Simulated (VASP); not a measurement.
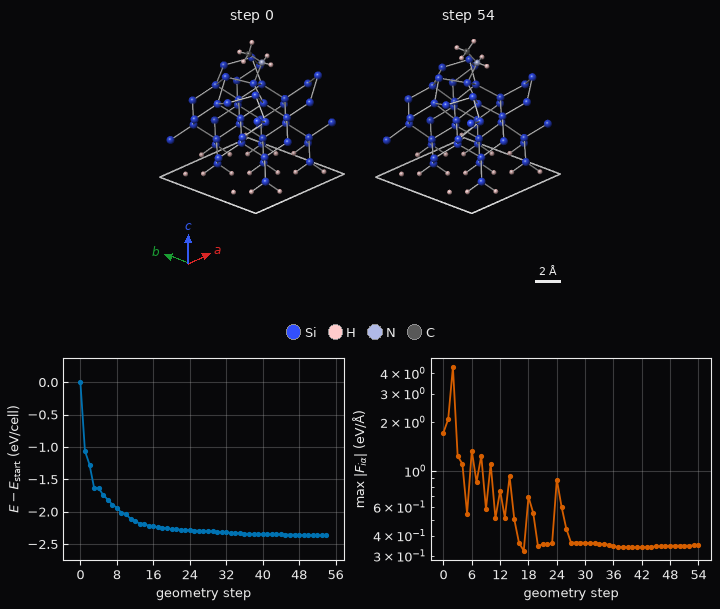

First and last geometry of a relaxation of a slab of composition Si48H21CN, with the history of the run. The picture is a ball-and-stick view of the cell of the calculation, outlined in the plane, without the vacuum (origin shifted), seen from a free direction.

The run lets the atoms move in a fixed cell. 24 atoms are held fixed.

Computed with Kohn-Sham DFT of a periodic cell, PBE with D3(BJ), VASP PAW PBE potentials, recommended (VASP).

Input
```
PREC = Accurate
ENCUT = 400
EDIFF = 1E-7
ISMEAR = 0
SIGMA = 0.05
LREAL = Auto
LASPH = T
NELM = 60
ALGO = Normal
ISIF = 2
LWAVE = F
LCHARG = F
GGA = PE
IVDW = 12
IBRION = 2
NSW = 120
EDIFFG = -0.03
ISYM = 0
LUSENCCL = F
```

Launched with:
```bash
cat potpaw_PBE.64/Si/POTCAR potpaw_PBE.64/H/POTCAR potpaw_PBE.64/N/POTCAR potpaw_PBE.64/C/POTCAR > POTCAR
mpirun -np 1 vasp_gam > vasp.out
```

### Did the run converge, and what did it change?

The run was cut off at its time limit before the relaxation converged, so the last structure is only a point on the way. Over 54 geometry steps the energy falls by 2.364 eV per cell of the calculation. Largest force component: 1.7 eV/Å at the start, 0.35 eV/Å at the end. An H atom moves most: 0.50 Å at 78° to the normal (+c side). Largest moves by element: H 0.50 Å, C 0.30 Å, Si 0.29 Å, N 0.08 Å. The cell stays as it was. Among the contacts that change: Si–Si 2.605 → 2.374 Å, Si–Si 2.264 → 2.363 Å, Si–Si 2.412 → 2.345 Å, Si–Si 2.264 → 2.322 Å. Among the angles between lasting bonds that change: Si–Si–Si 96.5° → 107.2°, Si–N–C 107.9° → 117.5°, Si–Si–Si 109.5° → 100.1°.

The PBE+D3(BJ) relaxation behind this (71 atoms in its input) was stopped at its time limit after 70 min of wall time on one NVIDIA H100 GPU, with one MPI rank of AMD EPYC 7R13 (Zen 3). The host and GPU were shared, so the time is rough.
